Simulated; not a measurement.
**CH7GeSi (charge -1): rigid torsion scan in Python**

Wanted for CH7GeSi (charge -1): a rigid torsion scan.

All numbers are computed with an electronic-structure code, driven from Python. Level of theory: r2SCAN0/def2-SVP.

## (1) Starting point

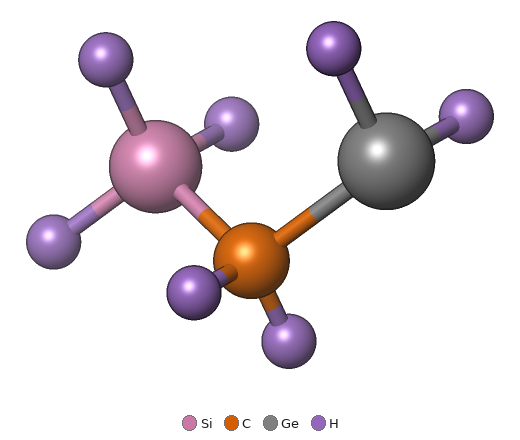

The starting structure, viewed from a chosen angle; silicon pink, carbon orange, germanium grey, hydrogen purple.

No structure file is read: the coordinates are typed or built in the script.

## (2) Script

File torsion.py:

```python
"""Rigid torsion scan of CH7GeSi(-)."""

import warnings

import dft
from ase import Atoms

warnings.simplefilter("ignore", dft.DeckWarning)

atoms = Atoms(["Si", "C", "Ge", "H", "H", "H", "H", "H", "H", "H"], positions=[
    (-1.1206, 0.6222, -0.0284),
    (-0.0843, -0.9283, -0.1077),
    (1.7928, -0.4657, 0.1028),
    (-2.539, 0.2696, -0.1878),
    (-0.7181, 1.5365, -1.1075),
    (-0.9215, 1.279, 1.2721),
    (-0.3886, -1.6179, 0.7062),
    (-0.2352, -1.4237, -1.0887),
    (2.2144, 0.4998, -1.0341),
    (2.0002, 0.2285, 1.473),
])

# start the scan from a relaxed geometry
first = (
    dft.Crystal.molecule_from_ase(atoms).calculation()
    .basis(gaussian="def2-SVP")
    .functional("R2SCAN0")
    .charge(-1)
    .scf(lower_state_search="standard")
    .relax(force_tolerance=0.02, max_steps=80)
)
atoms.positions = first.run(threads=1).report["positions_ang"]

start = atoms.get_dihedral(0, 1, 2, 8)
energies = {}
for turn in range(0, 360, 40):
    turned = atoms.copy()
    turned.set_dihedral(0, 1, 2, 8, start + turn, indices=[2, 8, 9])
    setup = dft.Crystal.molecule_from_ase(turned).calculation()
    setup = setup.basis(gaussian="def2-SVP")
    setup = setup.functional("R2SCAN0").charge(-1)
    setup = setup.scf(lower_state_search="standard")
    energies[round((start + turn) % 360)] = setup.run(threads=1).report["free_energy_ev"]
floor = min(energies.values())
print("dihedral Si0-C1-Ge2-H8 (deg)   E - E(min) (kcal/mol)")
for angle, e in sorted(energies.items()):
    print(f"{angle:8d} {23.060548 * (e - floor):14.3f}  " + "#" * int(30 * (e - floor) / max(max(energies.values()) - floor, 1e-9)))
```

## (3) The input behind the calls

The engine receives this input (first run):

```yaml
crystal:
  periodic: [false, false, false]
  atoms:
    - { symbol: Si, position_ang: [-1.1206, 0.6222, -0.0284] }
    - { symbol: C, position_ang: [-0.0843, -0.9283, -0.1077] }
    - { symbol: Ge, position_ang: [1.7928, -0.4657, 0.1028] }
    - { symbol: H, position_ang: [-2.539, 0.2696, -0.1878] }
    - { symbol: H, position_ang: [-0.7181, 1.5365, -1.1075] }
    - { symbol: H, position_ang: [-0.9215, 1.279, 1.2721] }
    - { symbol: H, position_ang: [-0.3886, -1.6179, 0.7062] }
    - { symbol: H, position_ang: [-0.2352, -1.4237, -1.0887] }
    - { symbol: H, position_ang: [2.2144, 0.4998, -1.0341] }
    - { symbol: H, position_ang: [2.0002, 0.2285, 1.473] }
basis:
  gaussian:
    orbitals: def2-SVP
hamiltonian:
  xc: r2scan0
total_charge: -1.0
scf:
  lower_state_search: standard
relax:
  f_tol: 0.02
  max_steps: 80
```

## (4) Launch

Launch:

```console
$ python torsion.py
```

Log:

```text
dihedral Si0-C1-Ge2-H8 (deg)   E - E(min) (kcal/mol)
      34          1.930  ####################
      74          1.966  ####################
     114          2.857  #############################
     154          2.857  ##############################
     194          1.966  ####################
     234          1.930  ####################
     274          0.484  #####
     314          0.000
     354          0.484  #####
```

Wall time 92 s (1 thread of Arm Neoverse V2, shared host); peak memory 0.29 GiB.

## (5) The relaxation of run 0, step by step

The steps of the relaxation:

| step | E - E(step 1) (eV) | largest force component (eV/Å) |
| --- | --- | --- |
| 1 | 0.0000 | 2.6537 |
| 2 | -0.6424 | 1.2175 |
| 3 | -0.7460 | 0.7356 |
| 4 | -0.7121 | 0.8624 |
| 5 | -0.7711 | 0.0574 |
| 6 | -0.7727 | 0.0469 |
| 7 | -0.7729 | 0.0090 |

Step 1 is the start. Step 4 was tried and not accepted.

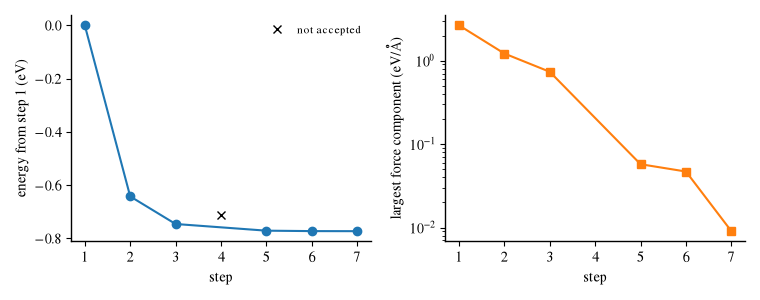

Energy and largest force along the relaxation.

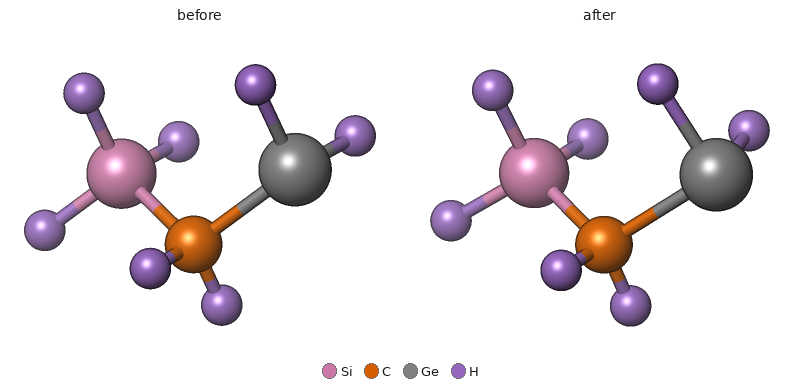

The structure before (left) and after (right) the relaxation, drawn at the same scale.

Before: Bond lengths: Si1–C2 1.867 Å, C2–Ge3 1.945 Å, Si1–H4 1.470 Å, Si1–H5 1.471 Å, Si1–H6 1.470 Å, C2–H7 1.109 Å, C2–H8 1.109 Å, Ge3–H9 1.550 Å, Ge3–H10 1.550 Å. Angles (14 of 15 angles, heavy atoms first): Si1–C2–Ge3 109.5°, Si1–C2–H7 109.4°, Si1–C2–H8 109.5°, Ge3–C2–H7 109.5°, Ge3–C2–H8 109.5°, C2–Si1–H4 109.4°, C2–Si1–H5 109.5°, C2–Si1–H6 109.5°, C2–Ge3–H9 109.3°, C2–Ge3–H10 109.4°, H7–C2–H8 109.5°, H4–Si1–H5 109.5°, H4–Si1–H6 109.5°, H5–Si1–H6 109.5°.

After: Bond lengths: Si1–C2 1.842 Å, C2–Ge3 2.081 Å, Si1–H4 1.522 Å, Si1–H5 1.497 Å, Si1–H6 1.497 Å, C2–H7 1.100 Å, C2–H8 1.100 Å, Ge3–H9 1.606 Å, Ge3–H10 1.606 Å. Angles (14 of 15 angles, heavy atoms first): Si1–C2–Ge3 113.5°, Si1–C2–H7 110.4°, Si1–C2–H8 110.4°, Ge3–C2–H7 107.9°, Ge3–C2–H8 107.9°, C2–Si1–H4 115.8°, C2–Si1–H5 113.0°, C2–Si1–H6 113.0°, C2–Ge3–H9 94.6°, C2–Ge3–H10 94.6°, H7–C2–H8 106.6°, H4–Si1–H5 103.4°, H4–Si1–H6 103.4°, H5–Si1–H6 107.4°.

Run 0 is this relaxation; the runs after it count from 1.

## (6) The runs side by side

From the records of these 9 runs:

| run | turn (°) | energy from run 1 (eV) | SCF cycles | CPU time (s) |
| --- | --- | --- | --- | --- |
| 1 | 0 | 0.0000 | 15 | 5 |
| 2 | 40 | 0.0210 | 16 | 5 |
| 3 | 80 | 0.0837 | 16 | 5 |
| 4 | 120 | 0.0852 | 16 | 5 |
| 5 | 160 | 0.1239 | 17 | 5.4 |
| 6 | 200 | 0.1239 | 16 | 5.1 |
| 7 | 240 | 0.0852 | 16 | 5 |
| 8 | 280 | 0.0837 | 16 | 5 |
| 9 | 320 | 0.0210 | 16 | 5.1 |

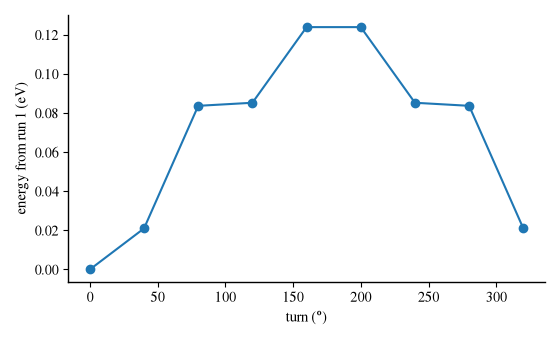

Energy against turn; lines join the points.

## (7) What came out

```
              quantity     value
         runs compared         9
       range of energy  0.124 eV
lowest point, turn (°)         0
```

**Reading.** The lowest point lies at a turn of 0°, the highest 0.124 eV (12.0 kJ/mol) above it at 200°. The grid can miss the true lowest and highest points, and the rest of the molecule is held rigid. Run 0: After 5 moves the largest shift is 0.270 Å, of atom 3 (Ge). What to keep in mind:
- The scan is rigid and the energies are electronic, in a modest basis. With rigid groups the curve can differ much from the relaxed path, the start wasn't checked as a minimum of this torsion, and equivalent turns needn't return to the same energy.
- Anions want diffuse functions, which this basis lacks.
